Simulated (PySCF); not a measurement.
# C₇H₁₅PSi (SMILES CCC1=CP(C[SiH3])CC1): what the fields show

```json
{"atom": "C", "x (Å)": "-2.5497", "y (Å)": "0.9535", "z (Å)": "0.8778"}
{"atom": "C", "x (Å)": "-2.2323", "y (Å)": "0.8684", "z (Å)": "-0.6163"}
{"atom": "C", "x (Å)": "-0.9780", "y (Å)": "0.0905", "z (Å)": "-0.8708"}
{"atom": "C", "x (Å)": "0.1780", "y (Å)": "0.6171", "z (Å)": "-1.2629"}
{"atom": "P", "x (Å)": "1.5376", "y (Å)": "-0.5737", "z (Å)": "-1.4644"}
{"atom": "C", "x (Å)": "2.1961", "y (Å)": "-0.5211", "z (Å)": "0.2778"}
{"atom": "Si", "x (Å)": "3.0890", "y (Å)": "1.1151", "z (Å)": "0.6548"}
{"atom": "C", "x (Å)": "0.2964", "y (Å)": "-1.9633", "z (Å)": "-1.2779"}
{"atom": "C", "x (Å)": "-0.9710", "y (Å)": "-1.3950", "z (Å)": "-0.6351"}
{"atom": "H", "x (Å)": "-2.7395", "y (Å)": "-0.0347", "z (Å)": "1.2900"}
{"atom": "H", "x (Å)": "-3.4336", "y (Å)": "1.5663", "z (Å)": "1.0390"}
{"atom": "H", "x (Å)": "-1.7155", "y (Å)": "1.3994", "z (Å)": "1.4153"}
{"atom": "H", "x (Å)": "-3.0686", "y (Å)": "0.3882", "z (Å)": "-1.1316"}
{"atom": "H", "x (Å)": "-2.1188", "y (Å)": "1.8772", "z (Å)": "-1.0181"}
{"atom": "H", "x (Å)": "0.3255", "y (Å)": "1.6658", "z (Å)": "-1.4696"}
{"atom": "H", "x (Å)": "2.8982", "y (Å)": "-1.3529", "z (Å)": "0.3696"}
{"atom": "H", "x (Å)": "1.3777", "y (Å)": "-0.6911", "z (Å)": "0.9791"}
{"atom": "H", "x (Å)": "2.1175", "y (Å)": "2.2098", "z (Å)": "0.7300"}
{"atom": "H", "x (Å)": "4.0742", "y (Å)": "1.3874", "z (Å)": "-0.3910"}
{"atom": "H", "x (Å)": "3.7506", "y (Å)": "0.9801", "z (Å)": "1.9565"}
{"atom": "H", "x (Å)": "0.0762", "y (Å)": "-2.3274", "z (Å)": "-2.2853"}
{"atom": "H", "x (Å)": "0.7266", "y (Å)": "-2.7928", "z (Å)": "-0.7144"}
{"atom": "H", "x (Å)": "-1.8669", "y (Å)": "-1.8598", "z (Å)": "-1.0536"}
{"atom": "H", "x (Å)": "-0.9815", "y (Å)": "-1.5874", "z (Å)": "0.4420"}
```

Geometry: GFN2-xTB.

Level of theory: PBE0/pcSseg-1, SCF density, gas phase, non-relativistic in PySCF.

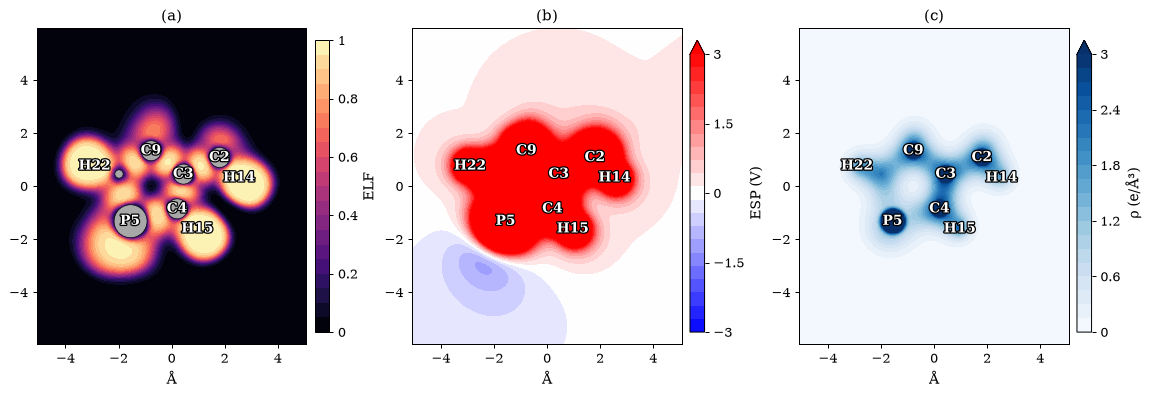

Figure 1. (a) ELF; (b) molecular electrostatic potential; (c) total electron density on the plane of atoms C2, C3 and C9. Grey discs cover the atomic cores in the ELF map.

Interpret the plot.

Answer. The section cuts through C, P and H sites. C–C (1.33 Å): the density is about 2.3 e/Å³ at the midpoint; the ELF peaks at about 0.90 between the atoms; a short, multiple covalent bond. C–P (1.82 Å): the density is about 1.2 e/Å³ at the midpoint; the ELF peaks at about 0.95 between the atoms: localised, covalent bonding. C–H (1.08 Å): ρ is about 2 e/Å³ halfway; the ELF climbs to about 1 towards the hydrogen, as it does in any bond to H (a covalent bond by its length). C–C (1.50 Å): the density is about 1.7 e/Å³ at the midpoint; the ELF peaks at about 0.95 between the atoms: localised, covalent bonding. The ELF also peaks beside P5, away from the bonds: lone-pair regions. In this plane, outside the dense part of the molecule, the potential is most negative (−1.1 V) near P5.

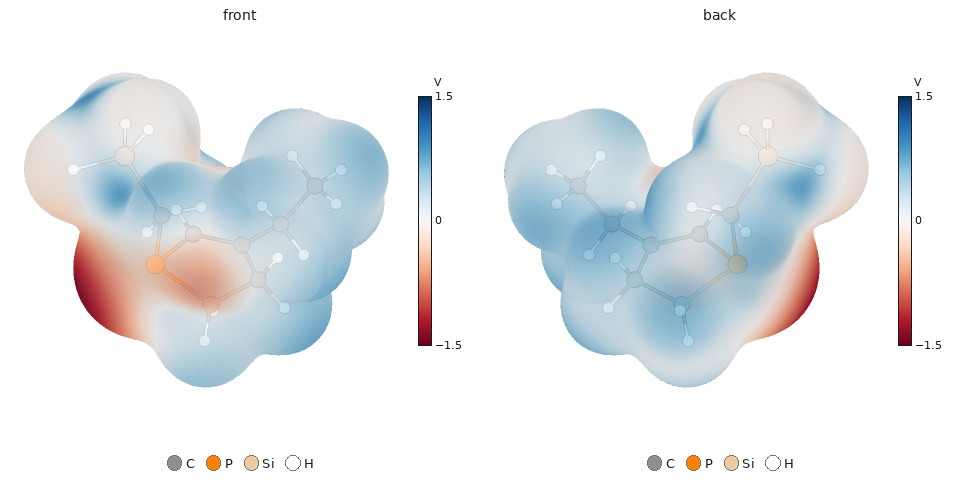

Figure 2. The electrostatic potential painted on the density surface at 0.002 e/bohr³, seen from the front and from behind; red is negative and blue positive.

Where is the surface potential most negative and most positive?

Answer. The most negative region (about −1.3 V) lies over P5, the most positive (about +0.9 V) over Si7.

What dipole moment does the calculation give?

Answer. Its dipole moment is 2.23 D.

Run time: the PBE0/pcSseg-1 NMR shielding run behind this (24 atoms in its input) needed 59 s of wall time on one thread of Arm Neoverse V2, with a peak memory of 1.1 GiB. The host was shared with other jobs, which can slow a run.
